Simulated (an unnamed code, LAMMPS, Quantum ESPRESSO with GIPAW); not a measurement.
# P4Ba4O14: from melt to NMR spectrum, part 3 of 3

LAMMPS, the unnamed code and Quantum ESPRESSO with GIPAW; PBE.

So far. Step 3 (Electric field gradients): The largest coupling is 95.4 MHz, on Ba6 (Ba[7]).

## (6) NMR parameters atom by atom

A spectrum shows classes of sites and no single atoms, so each atom is labelled by its neighbours.

Reference lines, from the same functional and files: 31P: δ = (280.8 − σ) / 1.327, zero at 85 % H3PO4, fitted to 6 measured sites in AlPO4, BPO4, CaHPO4·2H2O, GaPO4, Li3PO4 and NH4H2PO4, with a scatter of 0.93 ppm (standard error over the points kept). Those crystals were relaxed in atoms and cell by the unnamed code on the PAW set used for this model (soft_1). The σ that goes into the line is σ_iso plus the shape term of a spherical sample, 7.5 ppm here.

The shieldings hold no macroscopic shape term. Neighbours count within bond cut-offs, each next neighbour once, also across a shared edge; Qn counts bridges to any network cation, and angles are those at anions between two network cations; modifiers count anions within a fixed reach (Li 2.6, Na and Ca 3.0, Sr 3.2, Ba 3.4, K 3.45 Å to O), and bonds to H stay out of an anion's mean; (×n) marks like atoms. Qn is a tetrahedron with n bridging anions; a number in brackets is a coordination number. C_Q is for 17O and 137Ba.

```csv
atom,surroundings,further,mean bond (Å),bridge angle (°),σ_iso (ppm),span (ppm),δ_iso (ppm),C_Q (MHz),η_Q
P1,Q0,-,1.560,-,285.3,83.3,-9.1,-,-
P2,Q2,next 2 P,1.562,134,300.7,228.1,-20.6,-,-
P3,Q1,next 1 P,1.569,131,281.0,164.9,-5.8,-,-
P4,Q1,next 1 P,1.569,137,289.0,177.6,-11.8,-,-
Ba5,Ba[7],-,2.780,-,5200,319,-,-90.0,0.38
Ba6,Ba[7],-,2.773,-,5192,506,-,-95.4,0.66
Ba7,Ba[5],-,2.661,-,5280,350,-,89.8,0.93
Ba8,Ba[7],-,2.785,-,5135,326,-,77.2,0.94
O9,non-bridging P-O,near 2 Ba,1.536,-,88.7,92.8,-,-5.44,0.29
O10,non-bridging P-O,near 2 Ba,1.532,-,92.0,116.1,-,-5.68,0.43
O11,non-bridging P-O,near 3 Ba,1.591,-,50.7,86.9,-,-5.05,0.11
O12,non-bridging P-O,near 2 Ba,1.525,-,103.8,83.2,-,-5.61,0.14
O13,non-bridging P-O,near 2 Ba,1.530,-,93.7,143.7,-,-5.62,0.28
O14,non-bridging P-O,near 2 Ba,1.569,-,58.2,135.1,-,-5.30,0.02
O15,non-bridging P-O,near 1 Ba,1.508,-,121.0,122.5,-,-5.30,0.23
O16,non-bridging P-O,near 2 Ba,1.529,-,108.7,84.9,-,-5.49,0.24
O17,non-bridging P-O,near 2 Ba,1.516,-,106.7,84.1,-,-5.44,0.19
O18,bridging P-O-P,near 1 Ba,1.647,131,103.7,90.6,-,-8.22,0.58
O19,non-bridging P-O,near 2 Ba,1.553,-,53.7,150.6,-,-5.23,0.12
O20,non-bridging P-O,near 1 Ba,1.527,-,92.0,225.0,-,-5.18,0.11
O21,bridging P-O-P,near 1 Ba,1.644,137,113.5,88.1,-,-8.21,0.46
O22,non-bridging P-O,near 3 Ba,1.544,-,95.1,54.6,-,-5.40,0.08
```

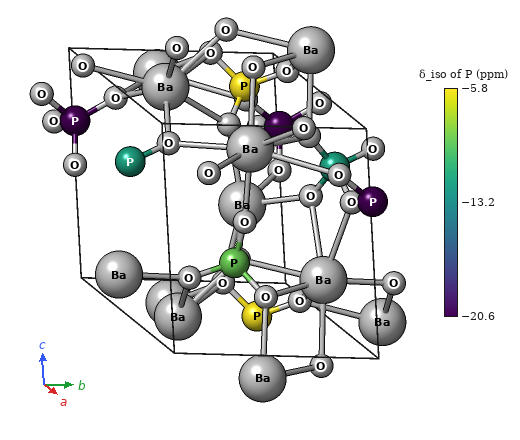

The P atoms coloured by δ_iso. Some periodic images of atoms are drawn too.

Gathered by surroundings (P_Q = |C_Q| (1 + η²/3)^½):

```csv
nucleus,surroundings,atoms,scale,mean (ppm),range (ppm),mean P_Q (MHz)
31P,Q1,2,δ_iso,-8.8,-11.8 to -5.8,-
31P,Q0,1,δ_iso,-9.1,-,-
31P,Q2,1,δ_iso,-20.6,-,-
17O,non-bridging P-O,12,σ_iso,88.7,50.7 to 121.0,5.44
17O,bridging P-O-P,2,σ_iso,108.6,103.7 to 113.5,8.58
137Ba,Ba[7],3,σ_iso,5176,5135 to 5200,94.04
137Ba,Ba[5],1,σ_iso,5280,-,101.77
```

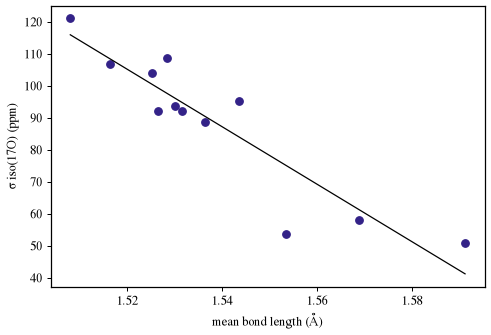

σ_iso of the non-bridging P-O sites against their mean bond length, with a straight-line fit.

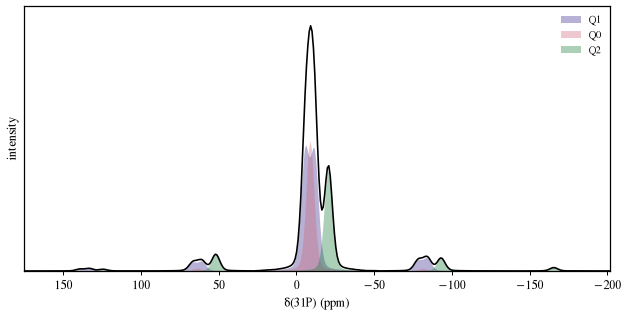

Simulated spectrum: 31P MAS at 25 kHz, 20 T (345.0 MHz), lines broadened by 6 ppm; rigid lattice, with dipolar and J couplings left out. Well-separated maxima, weaker and overlapping ones left out (ppm: height): 52: 0.07, -9: 1.00, -21: 0.43, -84: 0.06. Spinning sidebands lie 72 ppm apart.

## (7) Result

One setting is changed on the same model to see how far the values hang on it.

Mean and r.m.s. change of σ_iso (ppm) by element against the run above.

```csv
run,P mean,P r.m.s.,O mean,O r.m.s.,Ba mean,Ba r.m.s.
"one k-point, (¼, ¼, ¼)",+1.6,2.7,+4.2,7.4,+17.7,19.9
```

## (8) Summary of results

```yaml
non_bridging_anions_per_network_cation: 3.00
31p_in_q1: 2 atoms, mean δ_iso -8.8 ppm
31p_in_q0: 1 atom, mean δ_iso -9.1 ppm
31p_in_q2: 1 atom, mean δ_iso -20.6 ppm
17o_non_bridging_p_o: 12 atoms, mean σ_iso 88.7 ppm, mean P_Q 5.44 MHz
17o_bridging_p_o_p: 2 atoms, mean σ_iso 108.6 ppm, mean P_Q 8.58 MHz
137ba_ba_with_7_neighbours: 3 atoms, mean σ_iso 5176 ppm, mean P_Q 94.04 MHz
137ba_ba_with_5_neighbours: 1 atom, mean σ_iso 5280 ppm, mean P_Q 101.77 MHz
```

In words: The 22 atoms fall into 7 classes of surroundings; 31P covers δ_iso -20.6 to -5.8 ppm over Q1, Q0 and Q2. The mean 31P shift doesn't fall clearly at every step from Q0 to Q2 here (+0.2 and -11.8 ppm per bridge), as the usual order would have it; the classes hold few atoms. Non-bridging oxygens have smaller couplings than bridging ones (mean P_Q 5.4 against 8.6 MHz), as their bonds to the modifiers are more ionic. Over the 12 sites of class non-bridging P-O, σ_iso falls with the mean bond length, by 9.0 ppm for each 0.01 Å (correlation -0.92). The cell grew by 21.2 % in volume. With one k-point, (¼, ¼, ¼) the shieldings of Ba move most, by 19.9 ppm r.m.s. A cell this small, quenched at 10 K/ps, samples local units but gives no reliable shares of them. Strain and the lack of motion tend to raise the couplings of tetrahedral and modifier sites above measured ones. With so few bridging anions this composition lies at or beyond the edge of glass formation, so the cell is a disordered model more than a glass that can be cast. In tests on four oxide crystals this set-up gave field gradients 4 to 9 % above those of a second PAW code at oxygen, and 6 % below at Al in corundum. Spin-orbit coupling is missing, which matters for the heavy atoms and their light neighbours. Semilocal functionals place the empty d states of Ba too low, which deshields neighbouring O and F too much. The k mesh (2×2×2, shifted) is coarse and was not converged for this cell.

[Banner, clock, file and message-heading lines were taken out of the pw.x and gipaw.x logs.]

[Logs are printed without paths, hosts, clocks, repeated set-up lines and the standing remarks that a program may print on its own settings, such as how far it seeks lower states.]

[Hosts, paths, dates, database ids (printed as entryN), source tags and the programs' standing remarks are cut or masked in the printed files.]

[Where a shifted k mesh is named, it is that of the shielding runs; field gradients and relaxations by the unnamed code can have run on the unshifted mesh.]

[This study's Quantum ESPRESSO runs used a patched development version (8.0dev).]
